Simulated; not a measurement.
**InS (GaSe type monolayer): the gap up the ladder of methods**

Aim: the gap of InS (GaSe type monolayer) at several levels of theory on one structure, with the time that each takes.

Main program and level: unnamed code; density functionals, hybrids and G0W0, plane waves, PAW.

**1. The starting structure**

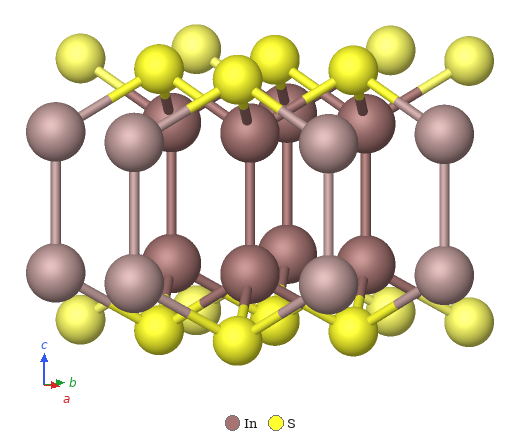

Start, viewed from the side, with the c axis up; indium brown, sulfur yellow. 2×2×1 cells are drawn. Some periodic images of atoms are drawn too.

The cell holds 4 atoms: 2 In and 2 S. Cell: a = 3.875 Å, b = 3.875 Å, c = 33.600 Å, α = 90.0°, β = 90.0°, γ = 120.0°. Vacuum lies along c.

The structure was relaxed with PBE-D3(BJ). At the settings of the band run the largest force is still 0.07 eV/Å. The runs that relaxed it are not among those shown. The Coulomb interaction is cut off across the vacuum.

The logs state that the PAW files were generated under PBE.

**2. PBE on the 6×6×1 mesh**

Levels along a band path and on the mesh show where this functional puts the band edges.

This step: DFT, PBE, plane waves, PAW; PAW set soft_1.

input.yaml reads:

```yaml
crystal:
  lattice:
    - [3.8746893249, 0.0, 0.0]
    - [-1.9373446625, 3.3555793872, 0.0]
    - [0.0, 0.0, 33.6]
  atoms:
    - { symbol: In, position: [0.3333333333, 0.6666666667, 0.5416468943] }
    - { symbol: In, position: [0.3333333333, 0.6666666667, 0.4583531057] }
    - { symbol: S, position: [0.6666666667, 0.3333333333, 0.5771881512] }
    - { symbol: S, position: [0.6666666667, 0.3333333333, 0.4228118488] }
  periodic: [true, true, false]
kpoints:
  mp_grid: { grid: [6, 6, 1] }
  band_path:
    path:
      - [0, 0, 0]
      - [0.5, 0, 0]
      - [0.3333333333333, 0.3333333333333, 0]
      - [0, 0, 0]
    npoints: 10
hamiltonian:
  xc: pbe
  pseudopotentials: { kind: paw, paw: { folder: soft_1 } }
scf:
  occupations: { method: fermi_dirac, width: 0.02 }
  n_extra_bands: 5
output:
  eigenvalues: true
  forces: true
  stress: true
  write_density: true
  write_potential: true
  elf: true
  volumetric_format: npy
```

Run with:

```bash
dft run input.yaml --threads 8 --pin off --max-ram 17510MiB --backend cpu --events-out ev --progress --plain --runs-dir out
```

Numbers of over 12 decimals in the logs are rounded to 6 here.

The log of the run:

```text
scf.n_extra_bands = 5 over 19 filled bands (N_el = 38.0): the run solves 24 bands
Engine: dft, x86_64-unknown-linux-gnu
Pseudopotentials: kind: paw
Pseudopotential: In, paw, valence charge 13, recommended cutoff 420 eV (normal), soft_1/In.paw
Pseudopotential: S, paw, valence charge 6, recommended cutoff 420 eV (normal), soft_1/S.paw
Functional definition: PBE
  parameter kappa = 0.804
  parameter beta = 0.066725
  exchange = pbe_x(kappa = kappa, mu = beta*pi^2/3)
  correlation = pbe_c(beta = beta)
Crystal: 4 atoms, lattice volume = 436.861 Å³
Basis set: ecut = 420 eV, 8657 PW (Γ), exchange–correlation on 54×54×450 points (8 copies of the dense FFT grid, shifted against one another)
Bands: 24, of which v1, the nominal top of the filled ones, is band 19 counted from 1 (18 counted from 0)
Symmetry: 12 space group operations
Space group: P-6m2 (ITA 187), of the structure as read, at distance tolerance 7.6e-5 Å
k-points: 7 of 36 (time reversal used)
Non-local potential: In, projectors of the file, l = 0: 2, l = 1: 2, l = 2: 2, l = 3: 1
Non-local potential: S, projectors of the file, l = 0: 2, l = 1: 2, l = 2: 1
PAW form: soft (Blöchl's): semilocal exchange-correlation on the pseudo side does not see the compensation charge
PAW one-centre angular grid: In, 590 points (default); XC on 64 Gauss nodes
PAW one-centre angular grid: S, 110 points (default); XC on 64 Gauss nodes
Initial density: superposition of atomic densities (neutral atoms: chi_scale 0, normalization atom)
Initial wavefunctions: pseudopotential atomic-orbital guess
Functional: x = pbe(κ = 0.804, μ = 0.219515), c = pbe(β = 0.066725)
SCF iter   1: F=—  HF=-13002.891366 eV  |F-HF|=—  |Δ(HF+E_count)|=         —  Δρ=1.90e-2  dr2=3.37e0  ethr=3.10e-3  ⟨swp⟩=17.7  Hψ=1475  notcnv=0
preconditioner: auto → Resta (q_TF=auto, 1.816 Å⁻¹)  ε∞=1.7  [insulator: Δε(μ)=2.037 eV  Ē_g=13.421 eV  σ=0.020 eV  W_gap=1.00  n_scr=18 (ndim 8)  ℏωp=11.0 eV  f_vac=0.729  D(μ)=0.00/eV (n_scr^D=0)  ε∞_Penn≈1.7  vacuum switching on, ρ_ref=1.3e-2 e/Å³]
SCF iter   2: F=—  HF=-13002.231944 eV  |F-HF|=—  |Δ(HF+E_count)|=   6.59e-1  Δρ=1.01e-2  dr2=1.08e0  ethr=3.10e-3  ⟨swp⟩=5.0  Hψ=503  notcnv=0  defer=7
SCF iter   3: F=—  HF=-13002.077144 eV  |F-HF|=—  |Δ(HF+E_count)|=   1.55e-1  Δρ=5.15e-3  dr2=1.36e-1  ethr=2.84e-3  ⟨swp⟩=4.4  Hψ=382  notcnv=0  defer=7
SCF iter   4: F=—  HF=-13002.065563 eV  |F-HF|=—  |Δ(HF+E_count)|=   1.16e-2  Δρ=1.99e-3  dr2=1.39e-2  ethr=3.57e-4  ⟨swp⟩=3.7  Hψ=379  notcnv=0  defer=7
SCF iter   5: F=—  HF=-13002.066367 eV  |F-HF|=—  |Δ(HF+E_count)|=   8.04e-4  Δρ=2.80e-4  dr2=3.56e-4  ethr=3.65e-5  ⟨swp⟩=2.9  Hψ=298  notcnv=0  defer=7
SCF iter   6: F=—  HF=-13002.066534 eV  |F-HF|=—  |Δ(HF+E_count)|=   1.67e-4  Δρ=5.66e-5  dr2=1.78e-5  ethr=9.38e-7  ⟨swp⟩=3.3  Hψ=414  notcnv=0  defer=7
SCF iter   7: F=—  HF=-13002.066534 eV  |F-HF|=—  |Δ(HF+E_count)|=   7.33e-8  Δρ=1.13e-5  dr2=1.20e-6  ethr=4.69e-8  ⟨swp⟩=3.1  Hψ=359  notcnv=0  defer=6
SCF iter   8: F=-13002.066535 eV  HF=-13002.066535 eV  |F-HF|=1.20e-8  |Δ(HF+E_count)|=   8.56e-7  Δρ=2.90e-6  dr2=4.24e-8  ethr=2.63e-10  ⟨swp⟩=23.0  Hψ=2213  notcnv=0
SCF 1 converged in 8 iterations: F = -13002.066535 eV  dr2 = 4.24e-8
[...]
NSCF: frozen V_eff on 31 k-points
SCF converged after 8 iterations
Free energy (F): -13002.066535 eV
Harris-Foulkes:  -13002.066535 eV  (|F-HF|=1.20e-8)
Internal energy: -13002.066535 eV  (E = F + TS)
E sigma→0 (E₀):  -13002.066535 eV
Fermi energy:    -5.460655 eV
--- Per-component energies (eV) ---
  E_band       = -596.263138
  E_kinetic    = 646.663196
  E_local      = -64767.058623  (includes V_loc(G=0)·N_el)
  E_nonlocal   = 723.579212
  E_hartree    = 31858.875396
  E_xc         = -462.026374
  E_vxc        = -341.957651  (∫ρ·V_xc dr)
  E_paw        = -9636.849215  (= ΣΔE_a)
  E_vpaw       = -575.259564  (= ΣTr[D̂ρ^β])
  E_aug_tail   = 0.000293  (compensation charges beyond the density's cutoff)
  E_ewald      = 28634.749579
  E_smearing   = -0.000000  (= −TS)
  E_closure    = 0.000000  (closes the sum)
  Σ components = -13002.066535   (vs F -13002.066535, Δ=0.00e0)
--- Forces (eV/Å), atoms counted from 1 ---
  atom   1  In    -0.00000000    -0.00000000     0.06020422
  atom   2  In    -0.00000000    -0.00000000    -0.06020422
  atom   3  S      0.00000000     0.00000000     0.06728910
  atom   4  S      0.00000000     0.00000000    -0.06728910
  max |Σ_I F_I| component: 3.24e-17 eV/Å
--- 2D stress c σ (N/m, compression-positive) ---
        1.123916       0.000000       0.000000
        0.000000       1.123916       0.000000
        0.000000       0.000000       0.000000
  P = ½ c Tr σ = 1.1239 N/m
--- Band table (eV; the first three rows and the last of 7) ---
  k-point 0: bands = [... 15 lower, -7.1194, -7.0579, -7.0579, -6.4926, -4.5501, -3.1141, -0.7843, -0.7843, ... 1 higher]
  k-point 1: bands = [... 15 lower, -7.9813, -7.4052, -7.3134, -6.4074, -3.7010, -2.4524, -1.6392, -0.6910, ... 1 higher]
  k-point 2: bands = [... 15 lower, -8.1856, -7.9009, -7.7603, -6.6648, -3.6524, -3.4159, -1.6145, -1.1933, ... 1 higher]
  k-point 6: bands = [... 15 lower, -9.3508, -8.1884, -7.7792, -7.2946, -3.6757, -2.8666, -2.1400, -1.0937, ... 1 higher]
```

Elapsed: 2.2 s, on 8 threads of INTEL XEON PLATINUM 8581C at 2.10GHz (Emerald Rapids), shared host; peak memory 0.96 GiB; 15 s of CPU time.

Numbers from this step:

```
filled bands                    : 19
gap                             : 1.854 eV
valence top at                  : k = (0.100, 0.100, 0.000)
conduction bottom at            : Γ
least direct gap                : 1.942 eV
cell height                     : 33.60 Å
thickness between outer atoms   : 5.187 Å
ionisation potential (top face) : 6.404 eV
electron affinity (top face)    : 4.550 eV
```

Over mesh and path the gap is 1.854 eV, from k = (0.100, 0.100, 0.000) to k = Γ. The least direct gap found is 1.942 eV, at k = Γ. On the 6×6×1 mesh alone the same run gives 1.857 eV, so that mesh misses an edge of PBE: 1.857 − 1.854 = +0.003 eV.

**3. PBE+SOC on the 6×6×1 mesh**

This run has two-component orbitals with spin-orbit coupling.

This step: DFT, PBE with spin-orbit coupling, plane waves, PAW; PAW set soft_1.

input.yaml reads:

```yaml
crystal:
  lattice:
    - [3.8746893249, 0.0, 0.0]
    - [-1.9373446625, 3.3555793872, 0.0]
    - [0.0, 0.0, 33.6]
  atoms:
    - { symbol: In, position: [0.3333333333, 0.6666666667, 0.5416468943] }
    - { symbol: In, position: [0.3333333333, 0.6666666667, 0.4583531057] }
    - { symbol: S, position: [0.6666666667, 0.3333333333, 0.5771881512] }
    - { symbol: S, position: [0.6666666667, 0.3333333333, 0.4228118488] }
  periodic: [true, true, false]
kpoints:
  mp_grid: { grid: [6, 6, 1] }
  band_path:
    path:
      - [0.0, 0.0, 0.0]
      - [0.5, 0.0, 0.0]
      - [0.3333333333, 0.3333333333, 0.0]
      - [0.1, 0.1, 0.0]
    npoints: 1
hamiltonian:
  xc: pbe
  pseudopotentials: { kind: paw_fr, paw: { folder: soft_1 } }
scf:
  occupations: { method: fixed }
  n_extra_bands: 10
magnetization:
  noncollinear: true
  spin_orbit: true
output:
  eigenvalues: true
  forces: true
  stress: true
```

The log of the run:

```text
[...]
non-collinear run that drives no moment, with spin-orbit: no starting moment large enough to seed its density (crystal.atoms[].spin), no starting occupations that ask for one, no magnetisation constraint and no magnetic field, so the semilocal B_xc is pinned to zero
Crystal: 4 atoms, lattice volume = 436.861 Å³
Basis set: ecut = 420 eV, 8657 PW (Γ), exchange–correlation on 54×54×450 points (8 copies of the dense FFT grid, shifted against one another)
Bands: 48, of which v1, the nominal top of the filled ones, is band 38 counted from 1 (37 counted from 0)
Symmetry: 12 space group operations + 12 with time reversal
[...]
k-points: 7 of 36 (time reversal used)
Projection manifold: j_resolved (fully-relativistic pseudo-atomic orbitals)
[...]
atom   1  In    -0.00000000    -0.00000000     0.05619729
  atom   2  In    -0.00000000    -0.00000000    -0.05619729
  atom   3  S      0.00000000     0.00000000     0.06084544
  atom   4  S      0.00000000     0.00000000    -0.06084544
  max |Σ_I F_I| component: 3.70e-17 eV/Å
--- 2D stress c σ (N/m, compression-positive) ---
        1.078569       0.000000       0.000000
        0.000000       1.078569       0.000000
        0.000000       0.000000       0.000000
  P = ½ c Tr σ = 1.0786 N/m
--- Band table (eV; the first three rows and the last of 7) ---
  k-point 0: bands = [... 34 lower, -7.0197, -7.0197, -6.4863, -6.4863, -4.5462, -4.5462, -3.1237, -3.1237, ... 6 higher]
  k-point 1: bands = [... 34 lower, -7.3140, -7.3140, -6.4049, -6.4049, -3.6968, -3.6968, -2.4646, -2.4646, ... 6 higher]
  k-point 2: bands = [... 34 lower, -7.7612, -7.7612, -6.6627, -6.6627, -3.6529, -3.6529, -3.4109, -3.4109, ... 6 higher]
  k-point 6: bands = [... 34 lower, -7.8019, -7.7608, -7.3022, -7.2829, -3.7105, -3.6323, -2.8767, -2.8465, ... 6 higher]
  ° read free of the cell's end (the report's vacuum.weakly_bound_levels)
[key lines of the parts left out:]
SCF converged after 9 iterations
Magnetization: |M| = 0.0000 μB,  M = (+0.0000, +0.0000, +0.0000) μB
Free energy (F): -13005.914398 eV
Fermi energy:    -6.404869 eV
```

The job ended after 6.1 s (8 threads; peak memory 2.4 GiB).

Numbers from this step:

| Property | Result |
| --- | --- |
| gap | 1.854 eV |
| valence top at | k = (0.100, 0.100, 0.000) |
| conduction bottom at | Γ |
| least direct gap | 1.940 eV |
| cell height | 33.60 Å |
| thickness between outer atoms | 5.187 Å |
| ionisation potential (top face) | 6.400 eV |
| electron affinity (top face) | 4.546 eV |

Over mesh and listed points the gap is 1.854 eV, from k = (0.100, 0.100, 0.000) to k = Γ. The least direct gap found is 1.940 eV, at k = Γ. On the 6×6×1 mesh alone the same run gives 1.859 eV, so that mesh misses an edge of PBE+SOC: 1.859 − 1.854 = +0.005 eV. PBE+SOC against PBE: 1.854 − 1.854 = +0.000 eV, with the same mesh, set of files (read in its fully relativistic form for the spin-orbit run) and cutoff, and both edges at the same k points. The spin-orbit run sees mesh and listed points alone, so its gap is an upper bound: the coupling can move an edge off these points, the more so as this crystal has no centre of inversion, and the change over the zone, its sign included where it is small, is not known.

**4. HSE06 on the 3×3×1 mesh**

HSE06 mixes in a quarter of exact exchange at short range.

This step: DFT, HSE06, plane waves, PAW; PAW set soft_1.

Edit input.yaml of step 3 so:

```diff
@@ -12,3 +12,3 @@
 kpoints:
-  mp_grid: { grid: [6, 6, 1] }
+  mp_grid: { grid: [3, 3, 1] }
   band_path:
@@ -21,13 +21,12 @@
 hamiltonian:
-  xc: pbe
-  pseudopotentials: { kind: paw_fr, paw: { folder: soft_1 } }
+  xc: hse06
+  pseudopotentials: { kind: paw, paw: { folder: soft_1 } }
 scf:
   occupations: { method: fixed }
-  n_extra_bands: 10
-magnetization:
-  noncollinear: true
-  spin_orbit: true
+  n_extra_bands: 5
 output:
   eigenvalues: true
-  forces: true
-  stress: true
+  write_density: true
+  write_potential: true
+  elf: true
+  volumetric_format: npy
```

The log of the run:

```text
[...]
exact exchange: scf.exx.singularity resolves to wigner_seitz, which cuts the screened interaction at the faces of the exchange supercell's Wigner-Seitz cell, so that each pair interacts once, at the shortest of its separations (the periodic images that this leaves out come, for a point-like exchange hole, to about 0.001 eV on a filled level). The cut falls within the interaction's reach, and what an exchange supercel [...]
[...]
Internal energy: -13010.894091 eV  (E = F + TS)
E sigma→0 (E₀):  -13010.894091 eV
Fermi energy:    -7.004368 eV
[...]
--- Band table (eV) ---
  k-point 0: bands = [... 15 lower, -7.7803, -7.7133, -7.7133, -7.0044, -4.2038, -2.7307, -0.3376, -0.3376, ... 1 higher]
  k-point 1: bands = [... 15 lower, -8.9508, -8.6279, -8.4794, -7.2205, -3.4524, -3.0003, -1.2659, -0.7927, ... 1 higher]
  k-point 2: bands = [... 15 lower, -10.1834, -8.9774, -8.5330, -7.8734, -3.5600, -2.4116, -1.8884, -0.7073, ... 1 higher]
  the weakly bound empty levels are not read free of the cell's end (exact_exchange)
[key lines of the parts left out:]
Free energy (F): -13010.894091 eV
```

It took 15 s on 8 threads; peak memory 1.1 GiB.

This step gave:

```
gap                             : 2.731 eV
valence top at                  : k = (0.100, 0.100, 0.000)
conduction bottom at            : Γ
least direct gap                : 2.801 eV
ionisation potential (top face) : 6.934 eV
electron affinity (top face)    : 4.204 eV
exact-exchange fraction         : 0.25
```

Over mesh and listed points the gap is 2.731 eV, from k = (0.100, 0.100, 0.000) to k = Γ. The least direct gap found is 2.801 eV, at k = Γ. On the 3×3×1 mesh alone the same run gives 2.801 eV, so that mesh misses an edge of HSE06: 2.801 − 2.731 = +0.070 eV. HSE06 against PBE: 2.731 − 1.854 = +0.877 eV. The runs also differ in mesh (6×6×1 and 3×3×1), so how much of this comes from the functional alone is not known. The program's warnings for this run: xc potential rough in thin density.

[end of part 1 of 2]

[Paths, hosts, dates, memory and timing lines, banners, echoed tables and standing remarks are left out of the program output.]

[Logs are printed without paths, hosts, clocks, repeated set-up lines and the standing remarks that a program may print on its own settings, such as how far it seeks lower states.]

[Runs of the session that timed out or met a known fault of the program may be left out.]

[Cells called generated may have been cut or substituted from an entry of the Crystallography Open Database or the Materials Project.]

[Hosts, paths, dates, database ids (printed as entryN), source tags and the programs' standing remarks are cut or masked in the printed files.]
